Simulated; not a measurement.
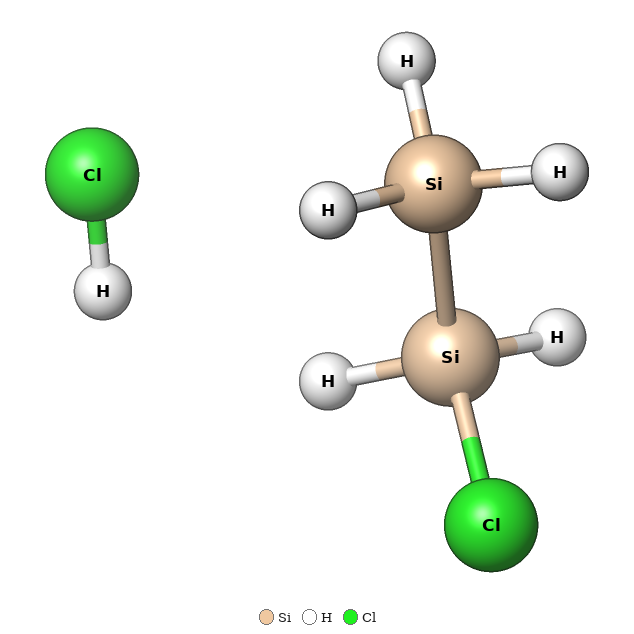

A ball-and-stick model of a molecule. Every bond is drawn as one stick, whatever its order.

The geometry was computed by an optimisation with PBE0-D4/def2-TZVP.

What does the picture show?

The species is Cl2H6Si2. Judged by distances it falls into 2 fragments: ClH5Si2, HCl. This geometry has C1 symmetry. Coordination: 2 Si tetrahedral.

The PBE0-D4/def2-TZVP run behind this (10 atoms in its input) took 1.9 min of wall time on 4 threads of Intel Xeon at 2.7 GHz. The host was shared, so the time is rough. The program was a development build.
